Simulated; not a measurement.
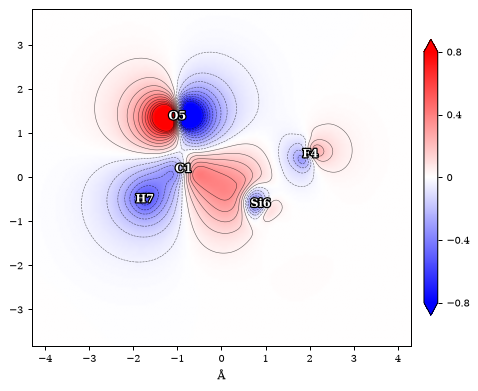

Figure. CHF3OSi (SMILES O=C[Si](F)(F)F). The HOMO on the plane of atoms O5, C1 and H7 (values in Å⁻³ᐟ²; the overall sign is arbitrary).

Geometry: PBE0-D3(BJ)/def2-SVP.

These are results of isolated molecule in a Gaussian basis; Kohn-Sham density functional theory, functional PBE0, not measurements.

```yaml
atoms:
  - { symbol: C, position_ang: [-0.0860, -1.3456, -0.2044] }
  - { symbol: F, position_ang: [0.0147, 0.9324, 1.5577] }
  - { symbol: F, position_ang: [-0.4136, 1.4206, -0.9432] }
  - { symbol: F, position_ang: [-2.2974, 0.3782, 0.5106] }
  - { symbol: O, position_ang: [-0.8361, -2.2840, -0.2681] }
  - { symbol: Si, position_ang: [-0.7255, 0.3939, 0.2446] }
  - { symbol: H, position_ang: [1.0123, -1.4694, -0.4082] }
```

Q: What is the character of this orbital?

A: Its weight (Hirshfeld) is mainly on O5 (about 55 %), C1 (about 20 %), Si6 (about 10 %) and H7 (about 10 %). Its energy is −8.16 eV.

Time and hardware: the run behind this (7 atoms in its input) needed 32 s of wall time on one thread of AMD EPYC (Zen 3). The host was shared, so the time is rough. The program was a development build.
